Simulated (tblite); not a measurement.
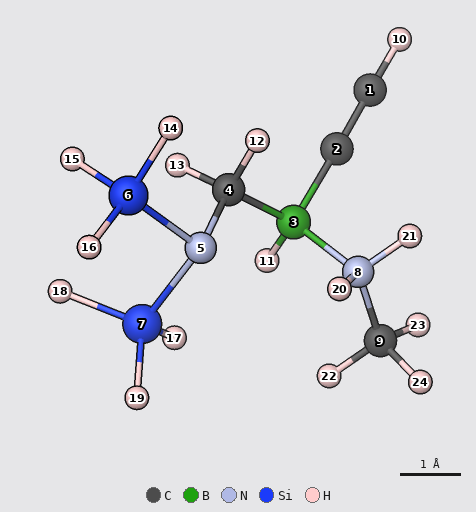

Starting structure of C₄H₁₅BN₂Si₂. Style: ball-and-stick. Shown at a tilt.

The calculation used GFN2-xTB geometry optimisation, gas phase in tblite.

```xyz
24

C    -2.0079   -3.0813    0.2027
C    -1.4903   -1.9948   -0.0416
B    -0.8099   -0.6386   -0.3529
C     0.6535   -0.7037    0.2242
N     1.2704    0.5802    0.3982
Si    2.9034    0.2146    1.0617
Si    1.6163    1.3329   -1.2228
N    -1.6640    0.4377    0.3352
C    -2.5029    1.1301   -0.6162
H    -2.4665   -4.0146    0.4240
H    -0.8550   -0.4587   -1.5200
H     0.5835   -1.1711    1.2440
H     1.2834   -1.3369   -0.4342
H     2.6979   -0.5081    2.3341
H     3.4932   -0.7724    0.1360
H     3.7254    1.4105    1.2250
H     0.5661    0.9490   -2.1951
H     2.9178    0.7718   -1.6626
H     1.7837    2.7841   -1.1292
H    -1.0622    1.1128    0.8703
H    -2.3221   -0.0579    0.9941
H    -1.9553    1.4956   -1.4967
H    -3.3665    0.5154   -0.9629
H    -3.0037    2.0232   -0.1408
```

What does the optimiser find from here?

Answer. The largest move after the best rigid fit is that of H14, 1.63 Å. By element the largest moves are H 1.63 Å, Si 0.82 Å, C 0.67 Å, N 0.66 Å, B 0.37 Å. Among the contacts that change: B3–N8 1.537 → 1.636 Å, N5–Si7 1.820 → 1.736 Å, B3–C4 1.574 → 1.645 Å, N5–Si6 1.800 → 1.731 Å. Bond angles that change, for instance: Si6–N5–Si7 103.9° → 125.1°, C4–N5–Si6 104.7° → 116.1°, B3–N8–H20 111.1° → 102.1°. Among other motions, groups turn about B3–N8 by about 25°. Over 156 geometry steps the energy falls by 1.365 eV.

Step by step:

```tsv
step	E − E(0), eV
0	0.0000
1	-0.1687
2	-0.3746
3	-0.4872
4	-0.5390
5	-0.6160
6	-0.6628
7	-0.7125
8	-0.7607
9	-0.8129
10	-0.8568
18	-1.0688
25	-1.1146
33	-1.1563
41	-1.2013
48	-1.2250
56	-1.2505
64	-1.2750
71	-1.2925
79	-1.3019
87	-1.3194
95	-1.3466
102	-1.3535
110	-1.3600
118	-1.3618
125	-1.3621
133	-1.3629
141	-1.3642
148	-1.3649
156	-1.3651
```

The structure at the end:

```xyz
24

C    -2.2309   -3.0179    0.1889
C    -1.5977   -2.0685   -0.1874
B    -0.7767   -0.8403   -0.6569
C     0.8265   -1.0231   -0.3371
N     1.5069    0.2769   -0.1402
Si    2.2302    0.5306    1.4117
Si    1.9120    1.1489   -1.5857
N    -1.2178    0.4148    0.2951
C    -2.4350    1.1237   -0.0783
H    -2.7804   -3.8578    0.5076
H    -1.0034   -0.5248   -1.7838
H     0.9793   -1.6237    0.5644
H     1.3237   -1.5688   -1.1437
H     1.2127    0.1633    2.4143
H     3.4390   -0.2648    1.6495
H     2.5080    1.9622    1.5144
H     0.6971    1.3180   -2.3880
H     2.9364    0.4559   -2.3740
H     2.3861    2.4591   -1.1358
H    -0.3897    1.0170    0.2543
H    -1.2927    0.0517    1.2421
H    -2.3246    1.5146   -1.0875
H    -3.2695    0.4242   -0.0729
H    -2.6513    1.9487    0.6034
```

After the run, drawn alike:

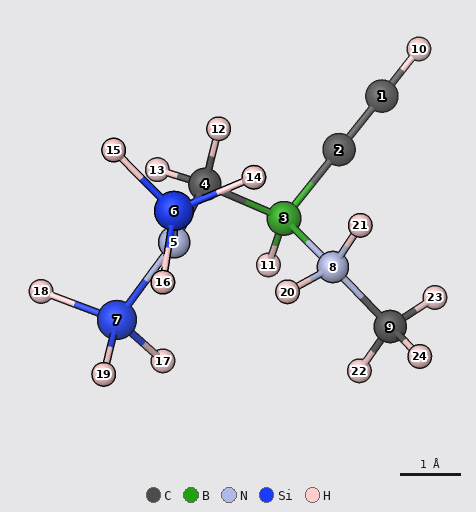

Time and hardware: the GFN2-xTB geometry optimisation behind this (24 atoms in its input) needed 3 s (wall time) on one thread of Arm Neoverse N1, with a peak memory of 0.19 GiB. The host was shared with other jobs.
